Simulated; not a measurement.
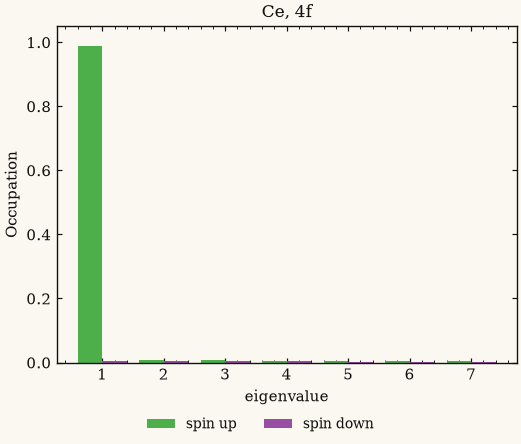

Eigenvalues of the local occupation matrix of the f shell (Löwdin-orthogonalised atomic projectors).

Structure: Ce3Sn, space group Pm-3m, 4 atoms in the cell, antiAuCu3 type; a = 4.93 Å, b = 4.93 Å, c = 4.93 Å, α = 90.00°, β = 90.00°, γ = 90.00°.

DFT PBE+U, scalar-relativistic, plane waves, PAW, Ueff = 5 eV on Ce f, spin-polarised, 3×3×3 k mesh, 420 eV cutoff, Gaussian smearing of 0.05 eV.

What configuration do these occupations show?

Counting eigenvalues over 0.6 as filled, Ce has 1 filled f state (f¹), 1 up and 0 down; the eigenvalues sum to 1.0.

The run may have settled in a state above the lowest, so this need not be the ground state. The k mesh is coarse for this system.

The PBE+U single point behind this (4 atoms in its input) took 7.5 s of wall time on 4 threads of Arm Neoverse V2, with a peak memory of 0.49 GiB. The host was shared, and the program was a development build.
